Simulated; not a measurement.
## Molecular dynamics, with input and output: Si4H9Cl (part 4 of 4)

Continued. System: Si4H9Cl. Method: RKS PBE0/STO-3G. It belongs to a series of runs on one base structure; here: dynamics from the start.

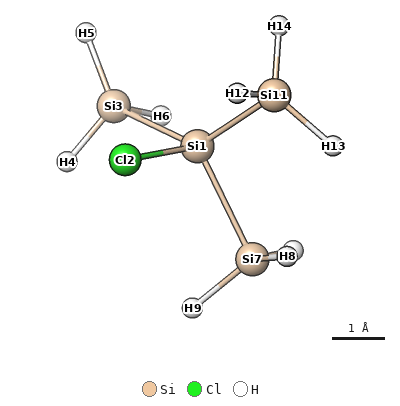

Fig. 1: The geometry at step 89 of the log (ball-and-stick view, seen at a tilt; atoms are numbered from 1 in the order of the input).

**Trajectory as extended XYZ, continued**
```
14
Properties=species:S:1:pos:R:3:forces:R:3 step=75 time_fs=37.5 energy=-43661.66370 temperature=2169.5
Si    0.0982   -0.0795   -0.2991    1.4896   3.3564  -1.1394
Cl    0.0072   -0.3051    1.7159   -0.4669  -0.0839   3.6237
Si    2.5032    0.1177   -0.2579   -4.0071   3.9478  -0.0628
H     2.7862    0.9248    0.9847    0.0761  -1.3557  -1.0612
H     3.2206   -0.9798   -0.6300    1.4303  -2.0735  -0.1514
H     2.5892    1.0925   -1.3313    0.6716  -0.1757   0.0574
Si   -1.3513    1.7680   -0.7599    2.6010  -4.1282  -0.1246
H    -2.6587    1.3054   -0.5710   -1.2540   0.2860   0.5201
H    -0.6990    2.8134   -0.2529    0.5926   3.1134   2.5860
H    -1.0824    2.1259   -2.0498   -0.2542   0.0278  -2.7102
Si   -1.1892   -1.7024   -0.8416    0.4754  -1.5241  -0.9919
H    -1.8603   -2.1238    0.3466    0.0276  -0.7064   0.1830
H    -2.1879   -1.2495   -1.7192   -0.6980   0.2198  -0.8534
H    -0.2698   -2.5642   -1.5478   -0.6841  -0.9036   0.1246
14
Properties=species:S:1:pos:R:3:forces:R:3 step=77 time_fs=38.5 energy=-43661.52232 temperature=2234.3
Si    0.0995   -0.0819   -0.2975    1.4924   3.3664  -1.2848
Cl    0.0018   -0.2986    1.7135   -0.4917  -0.0886   3.7810
Si    2.5111    0.1216   -0.2505   -3.0866   1.1398   0.0249
H     2.7530    0.9873    0.9469    0.2135  -1.2347  -0.8279
H     3.3140   -1.0217   -0.5796    0.1668  -0.2595   0.4796
H     2.5738    0.9987   -1.3458    0.8235   0.7444  -0.9335
Si   -1.3646    1.7719   -0.7673    6.7961  -0.3632   0.6339
H    -2.5925    1.2634   -0.5742   -3.1670  -0.3018   0.7683
H    -0.6125    2.9074   -0.2436   -1.3869   0.0182   1.1136
H    -1.0465    2.1342   -2.0624   -0.4945  -0.1621  -2.2229
Si   -1.2013   -1.6991   -0.8424    1.6357  -1.3337  -1.9783
H    -1.8195   -2.1219    0.3227   -0.6087  -1.1064   1.2426
H    -2.2023   -1.1966   -1.6802   -0.8399   0.1683  -1.0068
H    -0.2640   -2.5713   -1.5494   -1.0527  -0.5870   0.2104
14
Properties=species:S:1:pos:R:3:forces:R:3 step=79 time_fs=39.5 energy=-43660.87823 temperature=1799.7
Si    0.0997   -0.0844   -0.2963    1.5684   3.3880  -1.3841
Cl   -0.0049   -0.2907    1.7114   -0.5191  -0.0952   3.9137
Si    2.5186    0.1253   -0.2407   -2.1538  -1.0617   0.2124
H     2.7326    1.0470    0.9065    0.3050  -1.0954  -0.6149
H     3.4097   -1.0692   -0.5272   -0.9997   1.2199   0.8512
H     2.5689    0.9111   -1.3664    0.9097   1.3506  -1.7581
Si   -1.3760    1.7756   -0.7731    9.3918   1.9911   0.6116
H    -2.5510    1.2203   -0.5762   -4.2856  -0.7824   0.8941
H    -0.5423    3.0010   -0.2242   -2.5546  -1.7529   0.2835
H    -1.0109    2.1435   -2.0819   -0.7762  -0.3656  -1.4956
Si   -1.2115   -1.6962   -0.8445    1.9635  -1.2073  -2.6627
H    -1.7911   -2.1264    0.3170   -0.8965  -1.2761   1.7371
H    -2.2297   -1.1403   -1.6469   -0.6092  -0.0660  -0.8537
H    -0.2707   -2.5952   -1.5483   -1.3436  -0.2470   0.2656
14
Properties=species:S:1:pos:R:3:forces:R:3 step=81 time_fs=40.5 energy=-43660.29369 temperature=1492.6
Si    0.1004   -0.0856   -0.2960    1.6244   3.3383  -1.4571
Cl   -0.0130   -0.2820    1.7105   -0.5368  -0.0926   3.9694
Si    2.5260    0.1266   -0.2311   -1.5429  -2.2284   0.1790
H     2.7145    1.0939    0.8671    0.3888  -0.9020  -0.3955
H     3.4954   -1.1023   -0.4689   -1.7758   2.0493   0.9600
H     2.5754    0.8365   -1.3948    0.9409   1.5120  -2.0886
Si   -1.3841    1.7793   -0.7781   10.0475   2.9283   0.3627
H    -2.5386    1.1752   -0.5699   -4.1311  -0.7607   0.8193
H    -0.4973    3.0768   -0.2024   -3.0818  -2.6116  -0.1639
H    -0.9836    2.1495   -2.1079   -1.0517  -0.5379  -0.7292
Si   -1.2220   -1.6947   -0.8467    1.6670  -0.9706  -2.7918
H    -1.7591   -2.1322    0.3341   -0.9303  -1.2196   1.6819
H    -2.2607   -1.0859   -1.6237   -0.2001  -0.4364  -0.5316
H    -0.2922   -2.6219   -1.5373   -1.4180  -0.0681   0.1856
14
Properties=species:S:1:pos:R:3:forces:R:3 step=83 time_fs=41.5 energy=-43660.07165 temperature=1408.4
Si    0.1015   -0.0837   -0.2970    1.6251   3.1836  -1.5171
Cl   -0.0213   -0.2728    1.7093   -0.5409  -0.0821   3.9766
Si    2.5330    0.1263   -0.2210   -1.1777  -2.6187  -0.7199
H     2.7021    1.1256    0.8199    0.4813  -0.4964   0.0167
H     3.5666   -1.1113   -0.4020   -2.2383   2.3892   0.9239
H     2.5969    0.7773   -1.4383    0.8948   1.1705  -1.5858
Si   -1.3888    1.7840   -0.7835    9.3890   2.8099   0.1339
H    -2.5547    1.1388   -0.5516   -3.0122  -0.2143   0.5780
H    -0.4718    3.1218   -0.1809   -3.2819  -2.9660  -0.4525
H    -0.9610    2.1413   -2.1424   -1.3041  -0.6368   0.0148
Si   -1.2331   -1.6940   -0.8482    1.0380  -0.7232  -2.1833
H    -1.7292   -2.1418    0.3693   -0.7641  -0.9348   1.0896
H    -2.2866   -1.0392   -1.6084    0.1396  -0.7885  -0.2384
H    -0.3339   -2.6487   -1.5181   -1.2485  -0.0925  -0.0366
14
Properties=species:S:1:pos:R:3:forces:R:3 step=85 time_fs=42.5 energy=-43660.12855 temperature=1410.2
Si    0.1056   -0.0794   -0.2986    1.5000   2.9373  -1.5994
Cl   -0.0290   -0.2626    1.7073   -0.5412  -0.0695   3.9870
Si    2.5380    0.1243   -0.2100   -0.8982  -2.3010  -2.0579
H     2.6891    1.1562    0.7797    0.5400  -0.1807   0.2947
H     3.6204   -1.0919   -0.3341   -2.4575   2.3809   0.8309
H     2.6213    0.7365   -1.4932    0.7745   0.5765  -0.4479
Si   -1.3902    1.7905   -0.7891    7.7927   1.9749   0.2734
H    -2.5997    1.1086   -0.5194   -1.2529   0.6936   0.1788
H    -0.4768    3.1419   -0.1646   -3.2787  -3.0709  -0.6479
H    -0.9504    2.1224   -2.1715   -1.4441  -0.6166   0.4488
Si   -1.2432   -1.6946   -0.8486    0.1976  -0.3143  -1.2735
H    -1.7029   -2.1538    0.4137   -0.5422  -0.5560   0.2551
H    -2.3161   -0.9970   -1.5979    0.5532  -1.1776   0.0953
H    -0.3856   -2.6730   -1.4965   -0.9434  -0.2766  -0.3375
14
Properties=species:S:1:pos:R:3:forces:R:3 step=87 time_fs=43.5 energy=-43660.29404 temperature=1441.8
Si    0.1124   -0.0756   -0.3005    1.3147   2.6852  -1.6980
Cl   -0.0358   -0.2524    1.7044   -0.5354  -0.0550   4.0061
Si    2.5423    0.1218   -0.1998   -0.8260  -1.7058  -3.2826
H     2.6751    1.1876    0.7399    0.5810   0.0691   0.4903
H     3.6461   -1.0468   -0.2670   -2.3808   2.0543   0.7348
H     2.6501    0.6997   -1.5499    0.6080   0.0902   0.6727
Si   -1.3884    1.7975   -0.7934    6.0410   0.9531   0.5037
H    -2.6600    1.0852   -0.4848    0.4069   1.5172  -0.2379
H    -0.5150    3.1344   -0.1536   -3.1029  -2.9661  -0.7511
H    -0.9526    2.1009   -2.1955   -1.4858  -0.5374   0.7163
Si   -1.2522   -1.6962   -0.8477   -0.3846   0.1135  -0.4901
H    -1.6709   -2.1657    0.4559   -0.4495  -0.2273  -0.4186
H    -2.3373   -0.9586   -1.5939    0.8767  -1.5287   0.3803
H    -0.4341   -2.7010   -1.4688   -0.6634  -0.4624  -0.6259
14
Properties=species:S:1:pos:R:3:forces:R:3 step=89 time_fs=44.5 energy=-43660.55241 temperature=1562.5
Si    0.1204   -0.0737   -0.3020    1.1311   2.4677  -1.7883
Cl   -0.0441   -0.2426    1.7023   -0.5200  -0.0354   3.9978
Si    2.5476    0.1182   -0.1912   -1.0028  -0.8997  -4.2700
H     2.6776    1.2105    0.7038    0.5670   0.3005   0.6380
H     3.6490   -0.9828   -0.1965   -1.9775   1.3985   0.6257
H     2.6864    0.6688   -1.6027    0.4074  -0.2759   1.6290
Si   -1.3823    1.8059   -0.7969    4.6438   0.0081   0.2637
H    -2.7145    1.0833   -0.4627    1.4930   1.9635  -0.5094
H    -0.5792    3.1004   -0.1490   -2.7196  -2.5600  -0.7143
H    -0.9603    2.0856   -2.2296   -1.5072  -0.4819   1.1740
Si   -1.2618   -1.6977   -0.8465   -0.4675   0.2616   0.2090
H    -1.6428   -2.1699    0.4909   -0.4651   0.0452  -0.8736
H    -2.3414   -0.9343   -1.5900    0.9068  -1.6796   0.4631
H    -0.4819   -2.7451   -1.4255   -0.4891  -0.5128  -0.8446
14
Properties=species:S:1:pos:R:3:forces:R:3 step=91 time_fs=45.5 energy=-43660.88464 temperature=1643.4
Si    0.1296   -0.0713   -0.3024    0.9142   2.2359  -1.9217
Cl   -0.0523   -0.2333    1.7005   -0.5033  -0.0182   3.9811
Si    2.5518    0.1160   -0.1853   -1.6039   0.1363  -4.7791
H     2.6875    1.2248    0.6740    0.5099   0.5428   0.7698
H     3.6323   -0.9004   -0.1253   -1.1063   0.3045   0.5627
H     2.7288    0.6446   -1.6307    0.2150  -0.4508   2.0945
Si   -1.3748    1.8145   -0.8007    3.4607  -1.0354  -0.1887
H    -2.7504    1.1021   -0.4491    2.0867   2.0886  -0.6644
H    -0.6578    3.0474   -0.1359   -2.1149  -1.7792  -0.5380
H    -0.9725    2.0742   -2.2622   -1.4723  -0.3939   1.5990
Si   -1.2725   -1.6984   -0.8469    0.0567  -0.0702   0.8068
H    -1.6181   -2.1679    0.5173   -0.5389   0.2560  -1.1625
H    -2.3304   -0.9314   -1.5832    0.6035  -1.5512   0.3256
H    -0.5312   -2.8023   -1.3869   -0.5070  -0.2652  -0.8851
14
Properties=species:S:1:pos:R:3:forces:R:3 step=92 time_fs=46.0 energy=-43661.08020 temperature=1725.2
Si    0.1350   -0.0699   -0.3025    0.7892   2.1187  -1.9803
Cl   -0.0564   -0.2288    1.7002   -0.4949  -0.0077   3.9498
Si    2.5531    0.1157   -0.1828   -2.0376   0.7879  -4.8058
H     2.6952    1.2332    0.6629    0.4536   0.5831   0.7640
H     3.6202   -0.8575   -0.0890   -0.5113  -0.3661   0.5776
H     2.7521    0.6320   -1.6323    0.1315  -0.4700   2.1271
Si   -1.3705    1.8182   -0.8033    2.9089  -1.6293  -0.4597
H    -2.7559    1.1215   -0.4489    2.1802   2.0247  -0.6851
H    -0.7041    3.0159   -0.1260   -1.7077  -1.2097  -0.3563
H    -0.9863    2.0711   -2.2738   -1.3980  -0.3328   1.7145
Si   -1.2775   -1.6983   -0.8478    0.4360  -0.3230   1.1155
H    -1.6054   -2.1666    0.5270   -0.5879   0.3435  -1.2550
H    -2.3223   -0.9357   -1.5776    0.3588  -1.4003   0.1896
H    -0.5573   -2.8301   -1.3701   -0.5208  -0.1191  -0.8959
14
Properties=species:S:1:pos:R:3:forces:R:3 step=94 time_fs=47.0 energy=-43661.39614 temperature=1718.0
Si    0.1469   -0.0665   -0.3027    0.5232   1.9105  -2.0589
Cl   -0.0643   -0.2197    1.6996   -0.4767   0.0094   3.8734
Si    2.5543    0.1162   -0.1787   -2.8579   2.1745  -4.4517
H     2.7134    1.2618    0.6435    0.2887   0.3805   0.5614
H     3.5981   -0.7850   -0.0183    0.6683  -1.5987   0.7212
H     2.7999    0.6052   -1.6146    0.0069  -0.4215   1.8623
Si   -1.3616    1.8246   -0.8082    1.8793  -3.0590  -1.2072
H    -2.7491    1.1781   -0.4559    2.0674   1.7009  -0.6535
H    -0.8083    2.9544   -0.1068   -0.7318   0.2992   0.2770
H    -1.0221    2.0553   -2.2897   -1.1857  -0.1524   1.7933
Si   -1.2860   -1.6974   -0.8499    1.3367  -0.9088   1.6193
H    -1.5775   -2.1625    0.5374   -0.7187   0.4606  -1.2777
H    -2.3015   -0.9449   -1.5632   -0.2458  -1.0030  -0.1599
H    -0.6101   -2.8819   -1.3439   -0.5539   0.2080  -0.8990
14
Properties=species:S:1:pos:R:3:forces:R:3 step=96 time_fs=48.0 energy=-43661.60575 temperature=1875.8
Si    0.1587   -0.0641   -0.3026    0.2595   1.7578  -2.0671
Cl   -0.0718   -0.2095    1.7013   -0.4527   0.0188   3.7251
Si    2.5546    0.1189   -0.1748   -3.1067   3.1091  -3.5549
H     2.7367    1.2970    0.6374    0.0503  -0.0831   0.1626
H     3.5908   -0.7337    0.0647    1.2526  -2.2267   0.8651
H     2.8448    0.5758   -1.5778   -0.0086  -0.2790   1.2477
Si   -1.3536    1.8288   -0.8119    1.3143  -4.4677  -1.9947
H    -2.7184    1.2451   -0.4656    1.4862   1.1425  -0.5401
H    -0.9196    2.9058   -0.0842    0.1808   1.9618   1.1462
H    -1.0646    2.0349   -2.2889   -0.9204   0.0703   1.5777
Si   -1.2931   -1.6983   -0.8518    2.1745  -1.4921   1.9129
H    -1.5505   -2.1467    0.5435   -0.8559   0.4820  -1.1709
H    -2.2908   -0.9666   -1.5547   -0.7903  -0.5750  -0.4712
H    -0.6662   -2.9343   -1.3258   -0.5837   0.5814  -0.8383
14
Properties=species:S:1:pos:R:3:forces:R:3 step=98 time_fs=49.0 energy=-43661.73788 temperature=2117.4
Si    0.1697   -0.0608   -0.3017    0.0113   1.6067  -2.0627
Cl   -0.0797   -0.1983    1.7040   -0.4248   0.0173   3.5568
Si    2.5563    0.1222   -0.1713   -2.8318   3.4841  -2.1805
H     2.7597    1.3338    0.6385   -0.2076  -0.6134  -0.2467
H     3.5927   -0.7009    0.1577    1.1848  -2.2642   0.8708
H     2.8890    0.5581   -1.5257    0.1081  -0.1082   0.3193
Si   -1.3454    1.8313   -0.8161    1.8939  -4.9235  -2.1877
H    -2.6612    1.3214   -0.4764    0.1261   0.2537  -0.2832
H    -1.0357    2.8853   -0.0542    0.6723   2.9668   1.6866
H    -1.1098    2.0123   -2.2696   -0.6204   0.3255   0.9374
Si   -1.3005   -1.7005   -0.8537    3.0278  -2.0043   2.0226
H    -1.5327   -2.1263    0.5369   -0.9865   0.4169  -0.8195
H    -2.2865   -0.9949   -1.5422   -1.3864  -0.0830  -0.8397
H    -0.7275   -2.9835   -1.3120   -0.5669   0.9257  -0.7734
14
Properties=species:S:1:pos:R:3:forces:R:3 step=100 time_fs=50.0 energy=-43661.76999 temperature=1987.5
Si    0.1798   -0.0555   -0.3010   -0.2217   1.4539  -2.0239
Cl   -0.0878   -0.1877    1.7076   -0.3889   0.0115   3.3402
Si    2.5585    0.1280   -0.1686   -2.1100   3.1410  -0.5643
H     2.7807    1.3669    0.6380   -0.4151  -0.9928  -0.5434
H     3.5997   -0.6893    0.2505    0.5161  -1.7973   0.6475
H     2.9365    0.5351   -1.4756    0.3138   0.1092  -0.7197
Si   -1.3351    1.8331   -0.8212    3.5996  -3.6861  -0.7830
H    -2.5919    1.3960   -0.4882   -2.0114  -0.8694   0.1869
H    -1.1382    2.9018   -0.0102    0.7262   2.4674   1.1551
H    -1.1650    1.9836   -2.2288   -0.2577   0.6431  -0.4436
Si   -1.3069   -1.7036   -0.8566    3.4796  -2.2043   1.9088
H    -1.5238   -2.1120    0.5222   -1.0759   0.3516  -0.3582
H    -2.3010   -1.0271   -1.5319   -1.7104   0.2414  -1.0310
H    -0.7975   -3.0267   -1.2980   -0.4441   1.1306  -0.7713
```

The run was set up as follows.

**Input file**
```yaml
crystal:
  periodic: [false, false, false]
  atoms:
    - { symbol: Si, position_ang: [0.00975, -0.05713, -0.088806] }
    - { symbol: Cl, position_ang: [0.050759, -0.301807, 2.027564] }
    - { symbol: Si, position_ang: [2.160941, 0.061886, -0.763047] }
    - { symbol: H, position_ang: [2.881522, -1.139361, -0.417279] }
    - { symbol: H, position_ang: [2.196078, 0.214113, -2.198791] }
    - { symbol: H, position_ang: [2.828952, 1.195609, -0.171136] }
    - { symbol: Si, position_ang: [-1.119979, 1.85522, -0.492278] }
    - { symbol: H, position_ang: [-2.471699, 1.776254, 0.006017] }
    - { symbol: H, position_ang: [-0.461275, 2.985082, 0.117106] }
    - { symbol: H, position_ang: [-1.174848, 2.077432, -1.918233] }
    - { symbol: Si, position_ang: [-1.047463, -1.868141, -0.924772] }
    - { symbol: H, position_ang: [-2.39639, -1.962078, -0.420088] }
    - { symbol: H, position_ang: [-1.108643, -1.755892, -2.363741] }
    - { symbol: H, position_ang: [-0.338306, -3.081087, -0.595016] }
basis:
  gaussian: { orbitals: STO-3G }
hamiltonian:
  xc: pbe0
md:
  timestep: 0.5
  n_steps: 100
  ensemble: nvt_langevin
  temperature: 3000.0
  initial_velocities: maxwell_boltzmann
  seed: 417000
  friction: 0.01
```

Command:
```bash
dft run input.yaml --threads 1 --pin off --max-ram 2048MiB --backend cpu --events-out ev --progress --plain --runs-dir out
```

**Key numbers**

| quantity | value |
| --- | --- |
| outcome | finished |
| mean temperature over the second half | 1923 K |
| trajectory | 100 steps, 50 fs |
| ensemble | nvt_langevin |
| temperature in the input | 3000.0 K |
| time step | 0.5 fs |
| potential energy (last step) | −43661.7700 eV |
| mean-field energy (last step) | −43661.7700 eV |
| largest force (length of the vector) (last step) | 5.211 eV/Å |
| hardware | 1 thread of Intel Xeon (Sapphire Rapids), 16 GiB of memory available, shared host |
| wall time | 4.9 min |
| peak memory | 0.17 GiB |

So short a trajectory is not equilibrated. The logged temperature at the start can lie below the typed one, since it is counted over all degrees of freedom. The mean temperature stays far from the 3000 K of the thermostat over the second half: the run isn't equilibrated.
